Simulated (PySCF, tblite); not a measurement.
**C₄H₇BGeO₂: geometry, infrared bands and NMR shifts**

Wanted: the infrared bands and NMR shifts of C₄H₇BGeO₂ (`OB(O)C1=[CH][GeH2][CH]=C1`), by calculation.

The runs use tblite 0.8.0 and PySCF 2.14.0, with density-fitted response routines of our own; the level of theory stands in each step. All values are computed, except where a source is named. Atoms count from 0, in the outputs and in this text.

**1. The starting structure**

15 atoms, charge 0, multiplicity 1; geometry from: force field or distance geometry start.

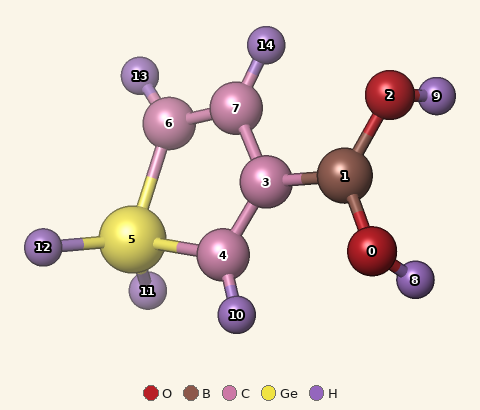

As it starts; oxygen red, boron brown, carbon pink, germanium yellow, hydrogen purple, atoms numbered.

**2. Optimising the geometry with GFN2-xTB**

The job: settings as JSON, then the geometry in Å.

```
{"job": {"kind": "relax", "xc": "GFN2-xTB", "basis": "xTB"}, "charge": 0, "multiplicity": 1}
O     -2.478000    -1.569000    -0.181400
B     -1.906900    -0.230000    -0.042500
O     -2.766300     0.911300     0.196300
C     -0.348800    -0.026700    -0.142600
C      0.494700    -1.044500    -0.338600
Ge     2.294700    -0.444300    -0.412700
C      1.609700     1.304300    -0.109900
C      0.291700     1.295700     0.005700
H     -2.510000    -1.934400     0.741000
H     -2.857600     0.980000     1.182600
H      0.192900    -2.077900    -0.468600
H      3.132600    -0.966700     0.788000
H      2.916300    -0.593200    -1.811500
H      2.213300     2.197000    -0.031200
H     -0.282800     2.206300     0.178700
```

Started as:

```console
$ OMP_NUM_THREADS=1 python probes_run.py task.json out
```

One launch serves the whole session: the jobs run in the order shown.

The log of the run:

```text
step      E/eV     max force
  0    -636.02671    2.561
  1    -636.27294    1.534
  2    -636.37670    0.675
  3    -636.40833    0.794
  4    -636.45767    0.649
  5    -636.50516    0.682
  6    -636.54184    0.630
  7    -636.58078    0.565
  8    -636.62820    0.602
  9    -636.69830    0.833
 10    -636.77284    0.893
 11    -636.88749    1.117
 12    -636.90442    1.941
 13    -636.98763    1.653
 14    -637.06121    0.647
 15    -637.11324    0.542
 16    -637.22831    0.956
 17    -637.27062    0.634
 18    -637.31670    0.514
 19    -637.36803    0.455
 20    -637.39152    0.434
 21    -637.41686    0.340
 22    -637.43157    0.302
 23    -637.43777    0.260
 24    -637.44607    0.269
 25    -637.45383    0.189
 26    -637.45887    0.159
 27    -637.46173    0.164
 28    -637.46442    0.163
 29    -637.46771    0.166
 30    -637.47091    0.122
 31    -637.47306    0.113
 32    -637.47466    0.108
 33    -637.47652    0.094
 34    -637.47842    0.087
 35    -637.47965    0.070
 36    -637.48030    0.072
 37    -637.48094    0.079
 38    -637.48213    0.098
 39    -637.48420    0.142
 40    -637.48674    0.137
 41    -637.48855    0.091
 42    -637.48947    0.069
 43    -637.49004    0.080
 44    -637.49082    0.075
 45    -637.49185    0.085
 46    -637.49286    0.073
 47    -637.49363    0.069
 48    -637.49435    0.081
 49    -637.49516    0.078
 50    -637.49604    0.082
 51    -637.49678    0.070
 52    -637.49732    0.055
 53    -637.49776    0.055
 54    -637.49822    0.067
 55    -637.49873    0.058
 56    -637.49930    0.059
 57    -637.49984    0.062
 58    -637.50029    0.048
 59    -637.50063    0.050
 60    -637.50088    0.048
 61    -637.50108    0.036
 62    -637.50125    0.037
 63    -637.50141    0.036
 64    -637.50154    0.030
 65    -637.50164    0.025
 66    -637.50172    0.023
 67    -637.50181    0.025
 68    -637.50193    0.033
 69    -637.50209    0.035
 70    -637.50223    0.026
 71    -637.50235    0.027
 72    -637.50244    0.028
 73    -637.50253    0.024
 74    -637.50259    0.018
 75    -637.50263    0.013
 76    -637.50265    0.013
 77    -637.50267    0.013
 78    -637.50269    0.011
 79    -637.50271    0.010
```

The steps of the relaxation: (not every step is listed)

```
step  energy from step 0 (eV)  largest force (eV/Å)
   0                   0.0000                2.5614
   1                  -0.2462                1.5337
   2                  -0.3500                0.6754
   3                  -0.3816                0.7936
   4                  -0.4310                0.6493
   5                  -0.4785                0.6816
   6                  -0.5151                0.6296
   7                  -0.5541                0.5646
   8                  -0.6015                0.6020
  14                  -1.0345                0.6468
  20                  -1.3648                0.4340
  26                  -1.4322                0.1588
  32                  -1.4479                0.1082
  38                  -1.4554                0.0985
  44                  -1.4641                0.0746
  50                  -1.4693                0.0817
  56                  -1.4726                0.0587
  62                  -1.4745                0.0367
  68                  -1.4752                0.0332
  74                  -1.4759                0.0177
  75                  -1.4759                0.0127
  76                  -1.4759                0.0127
  77                  -1.4760                0.0127
  78                  -1.4760                0.0107
  79                  -1.4760                0.0095
```

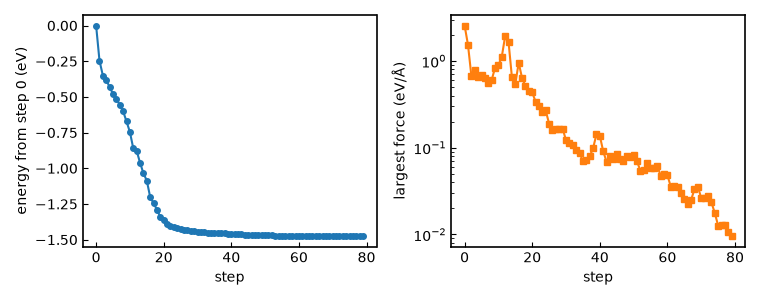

Energy and largest force along the relaxation.

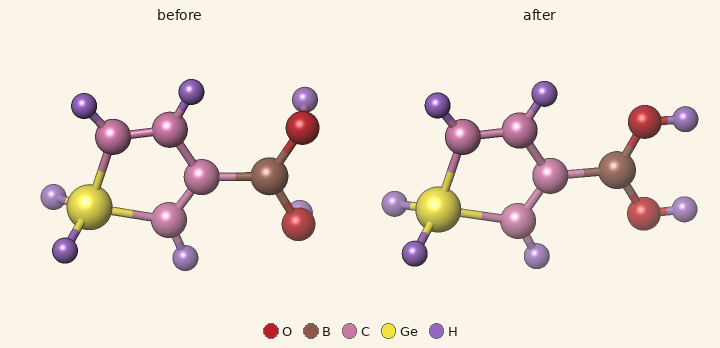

Before and after, at one scale.

Close pairs (by a distance rule), those that changed most:

```
   bond  before (Å)  after (Å)  change (Å)
  O0–B1       1.462      1.358      -0.105
  B1–O2       1.449      1.358      -0.091
Ge5–H11       1.555      1.503      -0.051
 C4–Ge5       1.899      1.947      +0.048
 Ge5–C6       1.902      1.946      +0.044
  O2–H9       0.993      0.958      -0.035
Ge5–H12       1.538      1.503      -0.035
  O0–H8       0.993      0.958      -0.035
```

The next job starts from the end point, and lists it.

**3. Vibrational analysis with GFN2-xTB**

The job: settings as JSON, then the geometry in Å.

```
{"job": {"kind": "ir", "xc": "GFN2-xTB", "basis": "xTB"}, "charge": 0, "multiplicity": 1}
O     -2.316954    -1.503113     0.171401
B     -1.787703    -0.255994     0.260692
O     -2.523705     0.843856     0.564289
C     -0.245790    -0.079429     0.002151
C      0.587573    -1.100805    -0.272232
Ge     2.393769    -0.414323    -0.512273
C      1.680950     1.363851    -0.169597
C      0.368239     1.255399     0.053881
H     -3.257266    -1.589323     0.333730
H     -3.460105     0.715163     0.719719
H      0.228979    -2.113706    -0.329423
H      3.413388    -0.897635     0.481041
H      2.996196    -0.617512    -1.874120
H      2.196633     2.308821    -0.147648
H     -0.278616     2.092738     0.271994
```

The log of the run:

```text
mode    cm-1     km/mol
  1      33.3      0.10
  2     103.7      5.35
  3     127.9      4.72
  4     227.9      1.57
  5     258.7     13.71
  6     358.5     11.77
  7     379.3      6.43
  8     423.6      2.69
  9     429.0     41.26
 10     516.0     27.85
 11     521.9      1.74
 12     551.0     16.25
 13     564.4     87.83
 14     595.5    293.54
 15     622.7    106.32
 16     657.9     64.73
 17     701.8      5.78
 18     763.9     44.05
 19     786.5      8.65
 20     825.7    129.64
 21     838.0    143.27
 22     918.3      0.85
 23     921.0    249.69
 24     953.0     44.86
 25    1022.9      8.41
 26    1107.8      0.35
 27    1175.5     21.88
 28    1241.5    422.70
 29    1259.9    133.99
 30    1306.9     98.87
 31    1537.2     14.07
 32    1600.8     25.33
 33    1943.6    306.89
 34    1999.9    506.42
 35    3068.5     25.91
 36    3089.3     41.42
 37    3099.4     34.46
 38    3600.7      3.80
 39    3603.7      1.10
```

The strongest bands and the atoms that carry them (share of the mass-weighted mode):

```
cm⁻¹  km/mol                                 atoms
 596   293.5             H9 27 %, H8 22 %, B1 16 %
 826   129.6           H11 28 %, H12 28 %, C7 14 %
 838   143.3  H11 20 %, H12 20 %, C7 15 %, C4 13 %
 921   249.7                      H8 47 %, H9 43 %
1242   422.7             B1 69 %, O2 12 %, O0 12 %
1260   134.0                     B1 33 %, H14 27 %
1944   306.9                    H11 51 %, H12 48 %
2000   506.4                    H12 51 %, H11 47 %
```

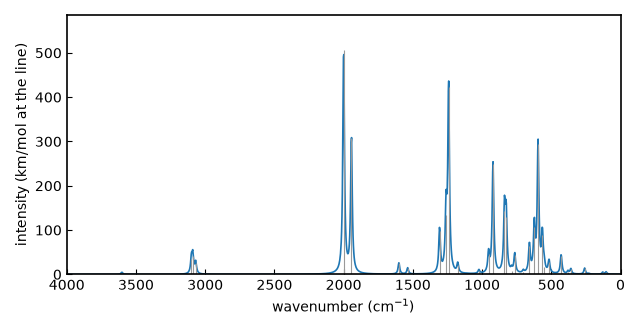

The infrared spectrum from these modes, unscaled. Lines are broadened to a width of 14 cm⁻¹ (Lorentzian).

**4. NMR shieldings: PBE0/pcSseg-1**

The job, as its differences from that of step 3:

```diff
@@ -1,2 +1,2 @@
-{"job": {"kind": "ir", "xc": "GFN2-xTB", "basis": "xTB"}, "charge": 0, "multiplicity": 1}
+{"job": {"kind": "nmr", "xc": "PBE0", "basis": "pcSseg-1"}, "charge": 0, "multiplicity": 1}
 O     -2.316954    -1.503113     0.171401
```

Method: GIAO PBE0/pcSseg-1 NMR shielding, non-relativistic, gas phase.

The log of the run:

```text
coarse grid: 60984 points
cycle   1  E = -2407.9149166353  dE =  6.012e-01  |g| = 1.227e+00  |ddm| = 3.770e+00
cycle   2  E = -2407.7817280574  dE =  1.332e-01  |g| = 1.467e+00  |ddm| = 1.584e+00
cycle   3  E = -2408.1050855402  dE = -3.234e-01  |g| = 1.261e-01  |ddm| = 1.006e+00
cycle   4  E = -2408.1072190187  dE = -2.133e-03  |g| = 6.893e-02  |ddm| = 1.303e-01
cycle   5  E = -2408.1081307443  dE = -9.117e-04  |g| = 1.935e-02  |ddm| = 6.368e-02
cycle   6  E = -2408.1082171789  dE = -8.643e-05  |g| = 5.183e-03  |ddm| = 1.800e-02
cycle   7  E = -2408.1082224828  dE = -5.304e-06  |g| = 8.200e-04  |ddm| = 5.068e-03
final grid: 129104 points
cycle   8  E = -2408.1082110157  dE =  9.376e-08  |g| = 1.122e-03  |ddm| = 2.196e-03
cycle   9  E = -2408.1082105837  dE =  4.320e-07  |g| = 1.772e-03  |ddm| = 2.373e-03
cycle  10  E = -2408.1082112971  dE = -7.135e-07  |g| = 2.239e-04  |ddm| = 1.503e-03
cycle  11  E = -2408.1082113097  dE = -1.258e-08  |g| = 3.429e-05  |ddm| = 2.008e-04
cycle  12  E = -2408.1082113100  dE = -2.938e-10  |g| = 5.626e-06  |ddm| = 3.355e-05
converged SCF energy = -2408.1082113100

GIAO shielding tensors (ppm)
atom      isotropic    diamagn.    paramagn.     s11        s22        s33       span
  0 O      221.597     385.627    -164.031    137.550    263.103    264.138    126.588
  1 B       77.986     195.579    -117.593     63.509     78.980     91.469     27.960
  2 O      218.594     386.291    -167.698    133.455    259.825    262.502    129.047
  3 C       24.651     256.233    -231.581    -91.206     18.733    146.427    237.634
  4 C       31.886     255.984    -224.098    -85.793     15.363    166.088    251.881
  5 Ge    1480.067    2754.500   -1274.433   1320.737   1486.851   1632.612    311.875
  6 C       54.467     258.883    -204.416    -48.777     46.337    165.841    214.618
  7 C       29.443     252.924    -223.481    -88.027     37.386    138.971    226.998
  8 H       28.481      30.223      -1.742     22.788     24.207     38.447     15.659
  9 H       28.276      30.318      -2.041     22.643     24.196     37.991     15.348
 10 H       24.127      32.197      -8.069     21.383     22.709     28.291      6.907
 11 H       27.074      28.438      -1.365     20.770     21.471     38.980     18.209
 12 H       27.071      28.430      -1.359     20.756     21.475     38.983     18.227
 13 H       25.329      31.002      -5.673     23.940     25.125     26.923      2.983
 14 H       23.982      31.866      -7.884     21.269     21.350     29.327      8.058
```

Wall time 45 s (1 thread of Arm Neoverse V1, shared host); peak memory 1 GiB.

Shifts follow as δ = σ(reference) − σ, with reference shieldings (ppm) from runs at the same level and on the same kind of geometry: 1H TMS 31.72, 13C TMS 186.9, 17O H2O 336.1, 11B BF3·OEt2 100.1, 73Ge GeMe4 1331. The references are single molecules in the gas phase, so shifts against H2O, NH3, PH3, H3PO4 or CFCl3 are not on the usual liquid scales and can be off by tens of ppm. Atoms listed in one row are averaged.

```
   atoms                                                  environment  σ (ppm)  δ (ppm)
      C3                              fully substituted alkene carbon     24.7    162.3
      C7                                                    alkene CH     29.4    157.5
      C4                                                    alkene CH     31.9    155.0
      C6                                                    alkene CH     54.5    132.5
     H14                                     hydrogen on an alkene CH    23.98     7.74
     H10                                     hydrogen on an alkene CH    24.13     7.59
     H13                                     hydrogen on an alkene CH    25.33     6.39
H11, H12  hydrogen on a germanium bonded to 2 C, in a 5-membered ring    27.07     4.64
  H8, H9                            hydrogen on an oxygen bonded to B    28.38     3.34
  O0, O2                                        oxygen bonded to B, H    220.1    116.0
      B1                                       boron bonded to C, 2 O     78.0     22.1
     Ge5           germanium bonded to 2 C, 2 H, in a 5-membered ring     1480     -149
```

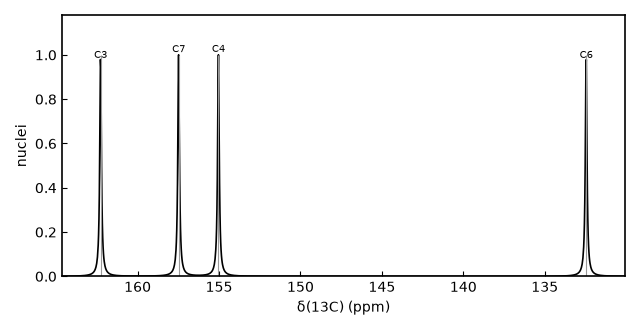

13C lines at the computed shifts, without couplings. Lines are broadened to a width of 0.12 ppm (Lorentzian).

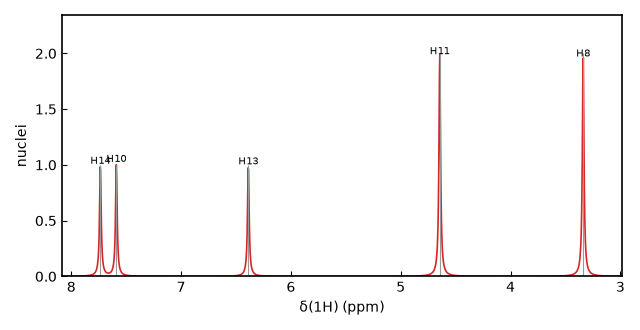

1H lines at the computed shifts, without couplings. Lines are broadened to a width of 0.02 ppm (Lorentzian).

Charges from the same density, by scheme (e):

```
 atoms  Mulliken    IAO  Hirshfeld  ESP fit
O0, O2     -0.41  -0.54      -0.25    -0.70
    B1      0.60   0.49       0.24     0.60
    C3     -0.27  -0.14      -0.08     0.09
    C4     -0.37  -0.36      -0.12    -0.43
   Ge5      0.59   0.62       0.32     0.46
    C6     -0.38  -0.41      -0.15    -0.40
    C7     -0.05  -0.13      -0.05    -0.14
```

Mulliken charges:

O0 -0.41; B1 0.60; O2 -0.41; C3 -0.27; C4 -0.37; Ge5 0.59; C6 -0.38; C7 -0.05; H8 0.23; H9 0.23; H10 0.09; H11 -0.02; H12 -0.02; H13 0.10; H14 0.08

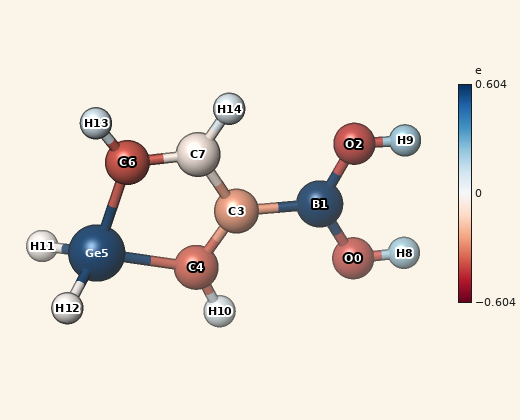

Mulliken charges, as colours on the atoms.

Mayer bond orders: O0–B1 1.24, B1–O2 1.23, B1–C3 0.86, C3–C4 1.76, C4–Ge5 0.89, Ge5–C6 0.90, C6–C7 1.79, C7–C3 1.08.

Ring of atoms C3, C4, Ge5, C6, C7: NICS(0) 0.8, NICS(1) -2.3, NICS(1)zz 0.4 ppm (means of both faces).

The fields below are evaluated on a grid from the run's orbitals.

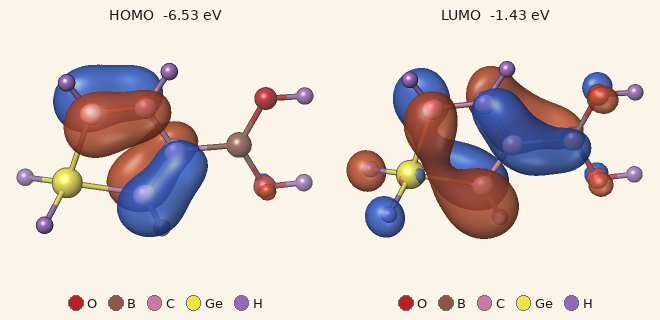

PBE0/pcSseg-1 orbitals near the gap, drawn at the value that encloses 70 % of each; the two colours are the two signs.

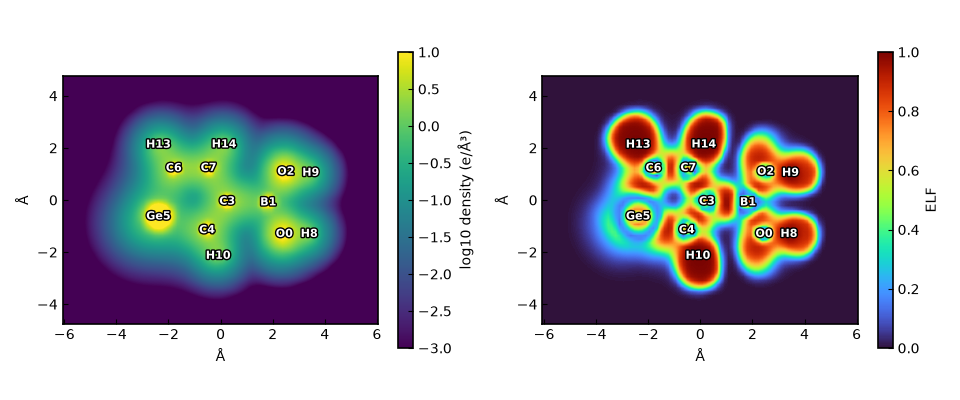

Density (left) and ELF (right) in a plane through or near 13 of the atoms.

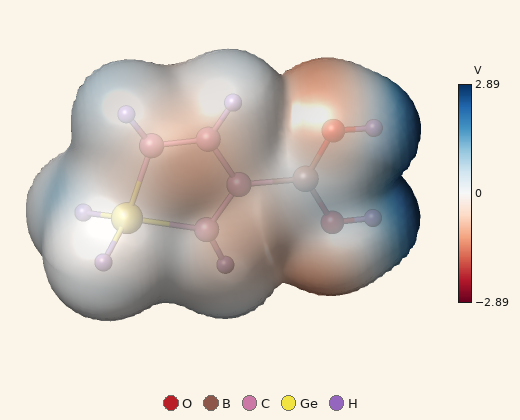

The potential that a unit positive charge feels on the 0.002 e/bohr³ surface, from -1.14 V near O0 to 2.89 V near H9.

**5. Results**

| quantity | value |
| --- | --- |
| strongest single infrared mode (GFN2-xTB) | 2000 cm⁻¹, 506 km/mol |
| zero-point energy (GFN2-xTB) | 62.5 kcal/mol |
| 13C shifts against TMS (PBE0/pcSseg-1) | 162.3, 157.5, 155.0, 132.5 ppm |
| 1H shifts against TMS (PBE0/pcSseg-1, means over atoms taken as alike) | 7.74, 7.59, 6.39, 4.64, 3.34 ppm |
| 17O shifts against H2O (PBE0/pcSseg-1, means over atoms taken as alike) | 116.0 ppm |
| 11B shifts against BF3·OEt2 (PBE0/pcSseg-1) | 22.1 ppm |
| 73Ge shifts against GeMe4 (PBE0/pcSseg-1) | -149 ppm |
| surface potential, least and greatest | -1.14 V and 2.89 V |

The optimisation took 79 steps and gained 1.476 eV; among the close pairs (by a distance rule), O0–B1 changed most, from 1.462 to 1.358 Å. All 39 modes are real, so the xTB geometry is a minimum. The strongest single mode, at 2000 cm⁻¹, moves mainly H12 and H11. Unscaled tight-binding wavenumbers are off by several per cent, some by more. Its intensities can rank the bands wrongly. At PBE0/pcSseg-1: The widest tensor belongs to Ge5: span 312 ppm, with a paramagnetic part of -1274 ppm. At PBE0/pcSseg-1, counted by nearest atom on the grid, the HOMO lies on C4, C6 about 28 % each; C3, C7 about 15 % each, the LUMO on C4 26 %; C3, C6 about 15 % each. Spin-orbit coupling is left out, which matters for shieldings and couplings at and beside the heavy atoms.
